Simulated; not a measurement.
# LaP (model cell, started as zinc blende): vibrational entropy S against temperature, fitted and tested on a withheld row

System: LaP (model cell, started as zinc blende), 1 La and 1 P in the cell, space group F-43m. Cell as run: a = 4.627, b = 4.627, c = 4.627 Å, angles 60.0, 60.0, 60.0°, 2 atoms. From the study “LaP (model cell, started as zinc blende): phonons and vibrational spectra”.

Method: DFT PBEsol, scalar-relativistic, plane waves, norm-conserving pseudopotentials. Settings shared by all rows: cutoff 1496.63 eV, 8×8×8 k-mesh, 2×2×2 q-mesh, fixed occupations. The program's warnings: phonon interpolation lacks quadrupole term. Without the field, the optical modes at Γ form one degenerate level at 240 cm⁻¹. With the macroscopic field of the longitudinal modes the top of the zone-centre spectrum lies at 302 cm⁻¹, against 240 cm⁻¹ without it. The tensors are the static, non-resonant ones, while 532 nm light (2.33 eV) lies above the computed gap. Spin-orbit coupling is left out, which can matter for the heavy elements here. The starting cell was built on a prototype and not taken from a measurement, so the phase need not exist.

Harmonic thermodynamic functions per atom, from the density of states. Interpolated from a 2×2×2 q mesh.

Results; the value marked ? is withheld:

```csv
temperature (K),vibrational entropy S (J/mol-atom/K)
0,0.00
50,7.28
100,15.94
200,29.31
300,38.52
400,?
500,50.78
600,55.24
700,59.03
800,62.33
900,65.24
1000,67.85
```

Choose a law, fit it, and give the withheld vibrational entropy S (temperature = 400 K).

**Law.** At high temperature the harmonic entropy is S = 3R [ln(T/θ₀) + 1] + b/T², with kθ₀ the geometric mean of ħω, so S − 3R ln T is a straight line in 1/T² (3R = 24.943 J/(mol K), T in K). Only rows from 300 K up are used. In symbols, S − 3R ln T = c0 + c1 (10⁴/T²), with vibrational entropy S in J/mol-atom/K.

**Fit.** Least squares on 7 rows: the means are 0.0338953 for 10⁴/T² and -104.282 for S − 3R ln T; the sums about the means are Sxx = 0.00758787 and Sxy = 0.0524139. So c1 = Sxy/Sxx = 6.9076 and c0 = -104.282 − c1 × 0.0338953 = -104.517.

```csv
temperature (K),10⁴/T²,S − 3R ln T,computed,fit,computed − fit
300,0.11111,-103.7517,38.52,38.522,-0.002
500,0.04,-104.2335,50.78,50.773,0.007
600,0.027778,-104.3212,55.24,55.236,0.004
700,0.020408,-104.3762,59.03,59.030,0.000
800,0.015625,-104.4069,62.33,62.328,0.002
900,0.012346,-104.4349,65.24,65.243,-0.003
1000,0.01,-104.4529,67.85,67.855,-0.005
```

The intercept is 3R (1 − ln θ₀), so θ₀ = exp(1 − c0/3R) = 179 K, or 125 cm⁻¹.

**Prediction.** At temperature = 400 K, 10⁴/T² = 0.0625, the fit gives S − 3R ln T = -104.0853, so the law predicts 45.362 J/mol-atom/K. The computed value is 45.37 J/mol-atom/K, 0.008 above the prediction (under 0.1 % of it). The row lies between fitted rows, so this is an interpolation.

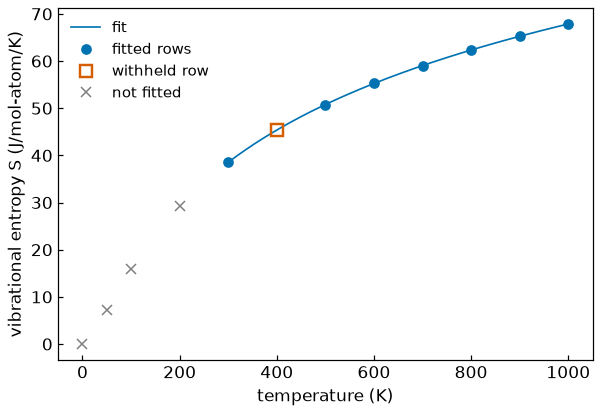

The rows, the fitted law and the withheld row.

Measured cost: 67 s on 4 threads of Arm Neoverse V2, shared host (DFPT phonons, PBEsol, LaP, 2 atoms, k-mesh 8×8×8, cutoff 1496.6 eV, q-mesh 2×2×2).

[Logs are printed without paths, hosts, clocks, repeated set-up lines and the standing remarks that a program may print on its own settings, such as how far it seeks lower states.]

[Hosts, paths, dates, database ids (printed as entryN), source tags and the programs' standing remarks are cut or masked in the printed files.]
